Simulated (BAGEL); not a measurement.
# C2H3Cl2F (SMILES CC(F)(Cl)Cl) at RI-MP2/6-31G(d) (density fitting with qzvpp-jkfit, spherical functions)

Aim: the energy change on altering one bond length of C2H3Cl2F at RI-MP2/6-31G* (density fitting with qzvpp-jkfit, spherical functions), from 2 runs. 

The results are computed with BAGEL 1.2.2.

4 further runs of the same task are left out: 1 that didn't finish, 3 set aside as unsound or not needed.

### Step 1. Starting point

C2H3Cl2F: 8 atoms, total charge 0, spin state singlet. As SMILES, `CC(F)(Cl)Cl`. The coordinates come from a PBE0-D4/def2-TZVP relaxation.

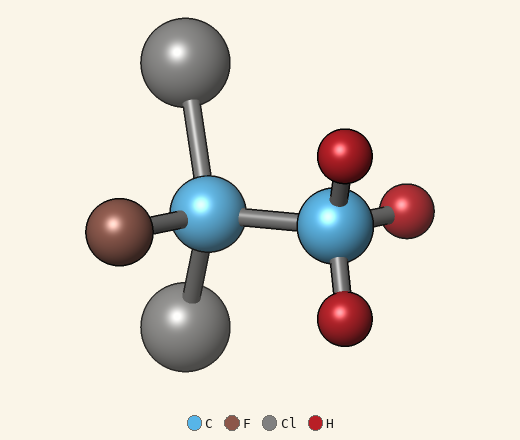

Viewed from a chosen angle; carbon blue, fluorine brown, chlorine grey, hydrogen red.

### Step 2. A single-point energy at RI-MP2/6-31G(d) (density fitting with qzvpp-jkfit, spherical functions)

File job.json:

```json
{ "bagel": [

{
  "title": "molecule",
  "basis": "6-31gs.json",
  "df_basis": "qzvpp-jkfit",
  "angstrom": "true",
  "geometry": [
    { "atom": "C", "xyz": [      -0.133500,      -0.505900,       0.646300 ] },
    { "atom": "C", "xyz": [       0.199400,       0.391300,      -0.511300 ] },
    { "atom": "F", "xyz": [       1.523600,       0.643200,      -0.537400 ] },
    { "atom": "Cl", "xyz": [      -0.232400,      -0.372700,      -2.055900 ] },
    { "atom": "Cl", "xyz": [      -0.641100,       1.950200,      -0.373000 ] },
    { "atom": "H", "xyz": [       0.163400,      -0.011800,       1.572000 ] },
    { "atom": "H", "xyz": [       0.414900,      -1.442000,       0.535900 ] },
    { "atom": "H", "xyz": [      -1.202100,      -0.709300,       0.667600 ] }
  ]
},

{
  "title": "hf"
},

{
  "title": "mp2",
  "ncore": 13
}

]}
```

The basis set 6-31G* is read from a file made from the Basis Set Exchange's data (not shown).

Run with:

```bash
$ BAGEL_NUM_THREADS=1 BAGEL job.json > job.out
```

What it wrote:

```text
* using 1 threads per process

  ===============================================================
  ===============================================================

  *** Geometry ***

  { "atom" : "C", "xyz" : [     -0.252278,     -0.956012,      1.221330 ] },
  { "atom" : "C", "xyz" : [      0.376811,      0.739450,     -0.966217 ] },
  { "atom" : "F", "xyz" : [      2.879187,      1.215472,     -1.015539 ] },
  { "atom" : "Cl", "xyz" : [     -0.439172,     -0.704301,     -3.885088 ] },
  { "atom" : "Cl", "xyz" : [     -1.211503,      3.685344,     -0.704868 ] },
  { "atom" : "H", "xyz" : [      0.308781,     -0.022299,      2.970649 ] },
  { "atom" : "H", "xyz" : [      0.784047,     -2.724985,      1.012704 ] },
  { "atom" : "H", "xyz" : [     -2.271640,     -1.340383,      1.261581 ] },

  Number of auxiliary basis functions:      537

  Since a DF basis is specified, we compute 2- and 3-index integrals:
    o Being stored without compression. Storage requirement is 0.030 GB

  Number of basis functions:       84
  Number of electrons      :       58

    * METHOD: MOLECULE                             0.30

  *** RHF ***

  === Nuclear Repulsion ===
   300.0052248118

      * DIIS with orbital gradients will be used.

  === RHF iteration (6-31gs.json) ===
      0      -1095.69462983          0.01728740           0.11
      1      -1095.80839756          0.01162659           0.11
      2      -1095.86551501          0.00151466           0.11
      3      -1095.86761149          0.00041114           0.11
      4      -1095.86776280          0.00009286           0.11
      5      -1095.86777671          0.00003164           0.11
      6      -1095.86777792          0.00001228           0.11
      7      -1095.86777809          0.00000338           0.11
      8      -1095.86777810          0.00000108           0.10
      9      -1095.86777810          0.00000046           0.11
     10      -1095.86777810          0.00000018           0.10
     11      -1095.86777810          0.00000006           0.10
     12      -1095.86777810          0.00000002           0.10
     13      -1095.86777810          0.00000001           0.10
     14      -1095.86777810          0.00000000           0.10
    * SCF iteration converged.

    * Permanent dipole moment:
           (    0.240087,     0.525812,    -0.667607) a.u.

    * METHOD: HF                                   1.79

  *** RHF ***

  === Nuclear Repulsion ===
   300.0052248118

      * DIIS with orbital gradients will be used.

  === RHF iteration (6-31gs.json) ===
      0      -1095.86777810          0.00000000           0.10
    * SCF iteration converged.

    * Permanent dipole moment:
           (    0.240087,     0.525812,    -0.667608) a.u.

  === DF-MP2 calculation ===

    * freezing 13 orbitals
    * 3-index integral transformation done
    * assembly done

      MP2 correlation energy:   -0.6892683095      0.06

      MP2 total energy:       -1096.5570464144

    * METHOD: MP2                                  0.29

  ===============================================================
```

Run time: 2.6 s. Hardware: 1 thread of Arm Neoverse V2, shared host; peak memory 0.13 GiB.

### Step 3. The distorted shape at the same level

File mp2.json:

```json
{ "bagel": [

{
  "title": "molecule",
  "basis": "6-31gs.json",
  "df_basis": "qzvpp-jkfit",
  "angstrom": "true",
  "geometry": [
    { "atom": "C", "xyz": [    0.875116,   -2.376610,    0.480337 ] },
    { "atom": "C", "xyz": [    1.208016,   -1.479410,   -0.677263 ] },
    { "atom": "F", "xyz": [    2.532216,   -1.227510,   -0.703363 ] },
    { "atom": "Cl", "xyz": [    0.776216,   -2.243410,   -2.221863 ] },
    { "atom": "Cl", "xyz": [   -0.641100,    1.950200,   -0.373000 ] },
    { "atom": "H", "xyz": [    1.172016,   -1.882510,    1.406037 ] },
    { "atom": "H", "xyz": [    1.423516,   -3.312710,    0.369937 ] },
    { "atom": "H", "xyz": [   -0.193484,   -2.580010,    0.501637 ] }
  ]
},
{
  "title": "hf"
},
{
  "title": "mp2",
  "ncore": 13
}

]}
```

The basis set 6-31G* is read from a file made from the Basis Set Exchange's data (not shown).

Run with:

```bash
$ BAGEL_NUM_THREADS=1 BAGEL mp2.json > mp2.out
```

What it wrote:

```text
* using 1 threads per process

  ===============================================================
  ===============================================================

  *** Geometry ***

  { "atom" : "C", "xyz" : [      1.653730,     -4.491142,      0.907705 ] },
  { "atom" : "C", "xyz" : [      2.282819,     -2.795680,     -1.279842 ] },
  { "atom" : "F", "xyz" : [      4.785195,     -2.319658,     -1.329163 ] },
  { "atom" : "Cl", "xyz" : [      1.466836,     -4.239430,     -4.198713 ] },
  { "atom" : "Cl", "xyz" : [     -1.211503,      3.685344,     -0.704868 ] },
  { "atom" : "H", "xyz" : [      2.214789,     -3.557428,      2.657025 ] },
  { "atom" : "H", "xyz" : [      2.690055,     -6.260115,      0.699080 ] },
  { "atom" : "H", "xyz" : [     -0.365632,     -4.875512,      0.947957 ] },

  Number of auxiliary basis functions:      537

  Since a DF basis is specified, we compute 2- and 3-index integrals:
    o Being stored without compression. Storage requirement is 0.030 GB

  Number of basis functions:       84
  Number of electrons      :       58

    * METHOD: MOLECULE                             0.28

  *** RHF ***

  === Nuclear Repulsion ===
   236.9986399485

      * DIIS with orbital gradients will be used.

  === RHF iteration (6-31gs.json) ===
      0      -1095.38815918          0.01968825           0.11
      1      -1094.73400088          0.02919316           0.11
      2      -1095.57578756          0.00851642           0.11
      3      -1095.62782916          0.00464476           0.10
      4      -1095.65060838          0.00161439           0.10
      5      -1095.65939063          0.00072090           0.10
      6      -1095.66256899          0.00089506           0.10
      7      -1095.66337629          0.00038005           0.10
      8      -1095.66385539          0.00009024           0.10
      9      -1095.66386771          0.00003730           0.11
     10      -1095.66387055          0.00001902           0.11
     11      -1095.66387274          0.00001010           0.10
     12      -1095.66387376          0.00000766           0.10
     13      -1095.66387481          0.00000482           0.10
     14      -1095.66387513          0.00000335           0.10
     15      -1095.66387538          0.00000158           0.10
     16      -1095.66387542          0.00000080           0.10
     17      -1095.66387542          0.00000034           0.10
     18      -1095.66387542          0.00000015           0.10
     19      -1095.66387542          0.00000008           0.10
     20      -1095.66387542          0.00000002           0.10
     21      -1095.66387542          0.00000001           0.10
     22      -1095.66387542          0.00000001           0.10
    * SCF iteration converged.

    * Permanent dipole moment:
           (   -1.702791,     4.619010,    -0.119082) a.u.

    * METHOD: HF                                   2.59

  *** RHF ***

  === Nuclear Repulsion ===
   236.9986399485

      * DIIS with orbital gradients will be used.

  === RHF iteration (6-31gs.json) ===
      0      -1095.66387542          0.00000001           0.10
    * SCF iteration converged.

    * Permanent dipole moment:
           (   -1.702792,     4.619011,    -0.119082) a.u.

  === DF-MP2 calculation ===

    * freezing 13 orbitals
    * 3-index integral transformation done
    * assembly done

      MP2 correlation energy:   -0.7217043175      0.06

      MP2 total energy:       -1096.3855797376

    * METHOD: MP2                                  0.28

  ===============================================================
```

It took 3.3 s on 1 thread of Arm Neoverse V2, shared host; peak memory 0.13 GiB.

### Step 4. Results

Level: RI-MP2/6-31G* (density fitting with qzvpp-jkfit, spherical functions), 13 core orbitals frozen.

| quantity | value |
| --- | --- |
| first shape: total energy | -1096.55705 Eh |
| first shape: correlation energy (13 core orbitals frozen) | -689.3 mEh |
| distorted shape: total energy | -1096.38558 Eh |
| distorted shape: correlation energy (13 core orbitals frozen) | -721.7 mEh |
| energy change with the C2–Cl5 bond stretched from 1.776 to 3.908 Å | 4.666 eV |

In words: One bond (distorted shape) is far stretched, which a spin-restricted single reference describes badly; perturbation theory on it can break down and give far too much correlation. With the C2–Cl5 bond stretched from 1.776 to 3.908 Å the energy rises by 4.67 eV (108 kcal/mol). The first shape isn't relaxed at this level, so the change isn't measured from a minimum. A restricted reference can't describe the breaking bond well at this length.
